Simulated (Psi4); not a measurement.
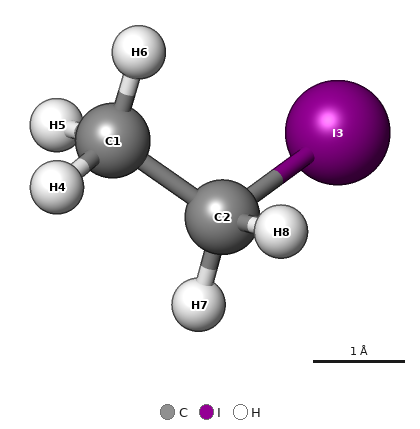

The structure (ball-and-stick view, seen at a tilt; atoms are numbered from 1 in the order of the input). Bond lengths as drawn: C–C 1.51 Å, C–H 1.09 to 1.10 Å and C–I 2.15 Å.

## Energy and gradient calculation of C$_{2}$H$_{5}$I (part 1 of 2)

C$_{2}$H$_{5}$I, multiplicity 3, computed with M06-L/def2-SVP, UKS, core potentials def2 (Psi4 1.11).

The geometry is that of the parent species in another charge or spin state. The geometry comes from this level: PBE0-D4/def2-TZVP.

Log
```
Psi4 1.11 release

gradient() will perform analytic gradient computation.

   => Loading Basis Set <=

    Name: DEF2-SVP
    Role: ORBITAL
    Keyword: BASIS

    !!!  WARNING: ECP capability is in beta. Please check occupations closely.  !!!

         ---------------------------------------------------------
                                   SCF
                              UKS Reference
                        1 Threads,   1525 MiB Core
         ---------------------------------------------------------

  ==> Geometry <==

    Molecular point group: c1
    Full point group: C1

    Geometry (in Angstrom), charge = 0, multiplicity = 3:

       Center              X                  Y                   Z               Mass
    ------------   -----------------  -----------------  -----------------  -----------------
         C           -2.190606160238     0.679436005524    -1.188848525441    12.000000000000
         C           -1.437766160238    -0.536663994476    -0.714998525441    12.000000000000
         I            0.425053839762    -0.018693994476     0.223161474559   126.904471900000
         H           -3.129176160238     0.365606005524    -1.658038525441     1.007825032230
         H           -1.615896160238     1.243686005524    -1.924638525441     1.007825032230
         H           -2.432256160238     1.347556005524    -0.361038525441     1.007825032230
         H           -1.161546160238    -1.203583994476    -1.528798525441     1.007825032230
         H           -1.981136160238    -1.099293994476     0.040991474559     1.007825032230

  Running in c1 symmetry.

  Rotational constants: A =      0.98884  B =      0.09983  C =      0.09387 [cm^-1]
  Rotational constants: A =  29644.75946  B =   2992.94776  C =   2814.12633 [MHz]
  Nuclear repulsion =  121.359122213315416

  Charge       = 0
  Multiplicity = 3
  Electrons    = 42
  Nalpha       = 22
  Nbeta        = 20

  ==> Algorithm <==

  SCF Algorithm Type is PK.
  DIIS enabled.
  MOM disabled.
  Fractional occupation disabled.
  Guess Type is SAD.
  Energy threshold   = 1.00e-09
  Density threshold  = 1.00e-08
  Integral threshold = 1.00e-12

  ==> Primary Basis <==

  Basis Set: DEF2-SVP
    Blend: DEF2-SVP
    Number of shells: 37
    Number of basis functions: 79
    Number of Cartesian functions: 83
    Spherical Harmonics?: true
    Max angular momentum: 2

  Core potential: DEF2-SVP
    Number of shells: 4
    Number of ECP primitives: 29
    Number of ECP core electrons: 28
    Max angular momentum: 3

  ==> DFT Potential <==

   => LibXC <=

    Version 7.1.2

   => Composite Functional: M06-L <=

    M06-L Meta-GGA XC Functional

    Deriv               =              1
    GGA                 =           TRUE
    Meta                =           TRUE

    Exchange Hybrid     =          FALSE
    MP2 Hybrid          =          FALSE

   => Exchange Functionals <=

    1.0000   XC_MGGA_X_M06_L

   => Correlation Functionals <=

    1.0000   XC_MGGA_C_M06_L

   => LibXC Density Thresholds  <==

    XC_MGGA_C_M06_L:  1.00E-12
    XC_MGGA_X_M06_L:  1.00E-15

   => Molecular Quadrature <=

    Radial Scheme          =       TREUTLER
    Pruning Scheme         =           NONE
    Nuclear Scheme         =       TREUTLER

    Blocking Scheme        =         OCTREE
    BS radius alpha        =              1
    Pruning alpha          =              1
    Radial Points          =             99
    Spherical Points       =            590
    Total Points           =         437155
    Total Blocks           =           3117
    Max Points             =            256
    Max Functions          =             79
    Weights Tolerance      =       1.00E-15

  ==> Integral Setup <==

  Using in-core PK algorithm.
   Calculation information:
      Number of atoms:                   8
      Number of AO shells:              37
      Number of primitives:             72
      Number of atomic orbitals:        83
      Number of basis functions:        79

      Integral cutoff                 1.00e-12
      Number of threads:                 1

  Performing in-core PK
  Using 9988760 doubles for integral storage.
  We computed 241182 shell quartets total.
  Whereas there are 247456 unique shell quartets.

  ==> DiskJK: Disk-Based J/K Matrices <==

    J tasked:                  Yes
    K tasked:                   No
    wK tasked:                  No
    Memory [MiB]:              297
    Schwarz Cutoff:          1E-12

  Cached 33.3% of DFT collocation blocks in 0.715 [GiB].

  Minimum eigenvalue in the overlap matrix is 4.0698638438E-03.
  Reciprocal condition number of the overlap matrix is 7.0751686522E-04.
    Using symmetric orthogonalization.

  ==> Pre-Iterations <==

  SCF Guess: Superposition of Atomic Densities via on-the-fly atomic UHF (no occupation information).

   -------------------------
    Irrep   Nso     Nmo
   -------------------------
     A         79      79
   -------------------------
    Total      79      79
   -------------------------

  ==> Iterations <==

                        Total Energy        Delta E     RMS |[F,P]|

   @UKS iter SAD:  -373.96806738225962   -3.73968e+02   0.00000e+00
   @UKS iter   1:  -376.42145500547849   -2.45339e+00   1.08480e-02 DIIS/ADIIS
   @UKS iter   2:  -375.39198987411453    1.02947e+00   1.79911e-02 DIIS/ADIIS
   @UKS iter   3:  -376.80908639329283   -1.41710e+00   3.21139e-03 DIIS/ADIIS
   @UKS iter   4:  -376.84840177803864   -3.93154e-02   8.25196e-04 DIIS/ADIIS
   @UKS iter   5:  -376.85048535260074   -2.08357e-03   3.31506e-04 DIIS/ADIIS
   @UKS iter   6:  -376.85087968726344   -3.94335e-04   1.30427e-04 DIIS/ADIIS
   @UKS iter   7:  -376.85093848176717   -5.87945e-05   3.84146e-05 DIIS
   @UKS iter   8:  -376.85094792423683   -9.44247e-06   1.47066e-05 DIIS
   @UKS iter   9:  -376.85095301805364   -5.09382e-06   1.16339e-05 DIIS
   @UKS iter  10:  -376.85095928455888   -6.26651e-06   9.03074e-06 DIIS
   @UKS iter  11:  -376.85096759938125   -8.31482e-06   4.89082e-06 DIIS
   @UKS iter  12:  -376.85096907297799   -1.47360e-06   2.64449e-06 DIIS
   @UKS iter  13:  -376.85096948989388   -4.16916e-07   1.23921e-06 DIIS
   @UKS iter  14:  -376.85096954136651   -5.14726e-08   4.84719e-07 DIIS
   @UKS iter  15:  -376.85096954375081   -2.38430e-09   1.08338e-07 DIIS
   @UKS iter  16:  -376.85096954382033   -6.95195e-11   3.08000e-08 DIIS
   @UKS iter  17:  -376.85096954382760   -7.27596e-12   1.00374e-08 DIIS
   @UKS iter  18:  -376.85096954382806   -4.54747e-13   3.75320e-09 DIIS
  Energy and wave function converged.

  ==> Post-Iterations <==

   Electrons on quadrature grid:
      Nalpha   =   21.9999987200 ; deviation = -1.280e-06
      Nbeta    =   19.9999988915 ; deviation = -1.109e-06
      Ntotal   =   41.9999976114 ; deviation = -2.389e-06

   @Spin Contamination Metric:   5.350422449E-03
   @S^2 Expected:                2.000000000E+00
   @S^2 Observed:                2.005350422E+00
   @S   Expected:                1.000000000E+00
   @S   Observed:                1.000000000E+00

    Orbital Energies [Eh]
    ---------------------

    Alpha Occupied:

       1A    -10.050503     2A    -10.037690     3A     -6.792797
       4A     -4.833237     5A     -4.819853     6A     -4.812771
       7A     -1.904884     8A     -1.903536     9A     -1.897151
      10A     -1.886629    11A     -1.884913    12A     -0.739720
      13A     -0.664333    14A     -0.562122    15A     -0.419422
      16A     -0.391803    17A     -0.351807    18A     -0.328011
      19A     -0.303501    20A     -0.288265    21A     -0.255977
      22A     -0.068073

    Alpha Virtual:

      23A      0.086100    24A      0.119912    25A      0.124126
      26A      0.145903    27A      0.152604    28A      0.193902
      29A      0.255242    30A      0.317759    31A      0.331911
      32A      0.346755    33A      0.358356    34A      0.367673
      35A      0.371131    36A      0.389585    37A      0.457749
      38A      0.487734    39A      0.491850    40A      0.582932
      41A      0.629496    42A      0.644548    43A      0.660989
      44A      0.682129    45A      0.685219    46A      0.693222
      47A      0.708362    48A      0.729928    49A      0.869796
      50A      0.987178    51A      1.125215    52A      1.166568
      53A      1.334512    54A      1.511591    55A      1.529490
      56A      1.724758    57A      1.734965    58A      1.746301
      59A      1.772318    60A      1.829318    61A      1.843724
      62A      1.883415    63A      1.972869    64A      2.075729
      65A      2.202927    66A      2.285693    67A      2.410183
      68A      2.495699    69A      2.543796    70A      2.613904
      71A      2.793890    72A      2.893697    73A      2.967038
      74A      2.982942    75A      3.051813    76A     18.587367
      77A     18.618201    78A     18.910679    79A     55.942792

    Beta Occupied:

       1A    -10.050868     2A    -10.025588     3A     -6.789051
       4A     -4.828115     5A     -4.816308     6A     -4.809989
       7A     -1.896398     8A     -1.895847     9A     -1.890989
      10A     -1.883292    11A     -1.881957    12A     -0.716696
      13A     -0.636755    14A     -0.540832    15A     -0.406245
      16A     -0.377404    17A     -0.342759    18A     -0.316056
      19A     -0.278389    20A     -0.236201

    Beta Virtual:

      21A     -0.226620    22A     -0.006370    23A      0.081260
      24A      0.115651    25A      0.118624    26A      0.142476
      27A      0.152251    28A      0.201111    29A      0.267086
      30A      0.347135    31A      0.348344    32A      0.364802
      33A      0.377627    34A      0.393118    35A      0.400944
      36A      0.405282    37A      0.464770    38A      0.494195
      39A      0.509022    40A      0.589772    41A      0.628906
      42A      0.642511    43A      0.654890    44A      0.681296
      45A      0.694021    46A      0.715045    47A      0.715954
      48A      0.734714    49A      0.873361    50A      0.981632
      51A      1.126408    52A      1.165892    53A      1.327119
      54A      1.509305    55A      1.528584    56A      1.703504
      57A      1.739335    58A      1.749243    59A      1.768007
      60A      1.831376    61A      1.853627    62A      1.872359
      63A      1.995361    64A      2.090472    65A      2.214107
      66A      2.303538    67A      2.420173    68A      2.508288
      69A      2.546028    70A      2.624045    71A      2.794128
      72A      2.889889    73A      2.964526    74A      2.978827
      75A      3.017905    76A     18.604719    77A     18.622168
      78A     18.916691    79A     55.938843

    Final Occupation by Irrep:
              A
    DOCC [    20 ]
    SOCC [     2 ]
    NA   [    22 ]
    NB   [    20 ]

  @UKS Final Energy:  -376.85096954382806

   => Energetics <=

    Nuclear Repulsion Energy =            121.3591222133154162
    One-Electron Energy =                -863.8415595868954142
    Two-Electron Energy =                 400.7582429684599106
    DFT Exchange-Correlation Energy =     -35.1267751387079983
    Empirical Dispersion Energy =           0.0000000000000000
    VV10 Nonlocal Energy =                  0.0000000000000000
    Total Energy =                       -376.8509695438280573

  UHF NO Occupations:
  HONO-2 :   20  A 1.9989885
  HONO-1 :   21  A 1.0000000
  HONO-0 :   22  A 1.0000000
  LUNO+0 :   23  A 0.0010115
  LUNO+1 :   24  A 0.0005114
  LUNO+2 :   25  A 0.0005030
  LUNO+3 :   26  A 0.0002696

Computation Completed

Properties will be evaluated at   0.000000,   0.000000,   0.000000 [a0]

Properties computed using the SCF density matrix

 Multipole Moments:

 ------------------------------------------------------------------------------------
     Multipole            Electronic (a.u.)      Nuclear  (a.u.)        Total (a.u.)
 ------------------------------------------------------------------------------------

 L = 1.  Multiply by 2.5417464519 to convert [e a0] to [Debye]
 Dipole X            :         40.3751011          -40.5608902           -0.1857891
 Dipole Y            :         -2.0486016            1.9714610           -0.0771406
 Dipole Z            :         21.2158598          -21.3077356           -0.0918758
 Magnitude           :                                                    0.2211547

 ------------------------------------------------------------------------------------

	total time  =         44 seconds =       0.73 minutes

         ------------------------------------------------------------
                                   SCF GRAD
         ------------------------------------------------------------

  ==> Geometry <==

    Molecular point group: c1
    Full point group: C1

    Geometry (in Angstrom), charge = 0, multiplicity = 3:
```

Run time: the Psi4 run behind this (8 atoms in its input) needed 50 s on one thread of AMD EPYC 9R45 (Zen 5). The command was `psi4 -i input.in -o input.out -n 1`. The host was shared, so the time is rough.
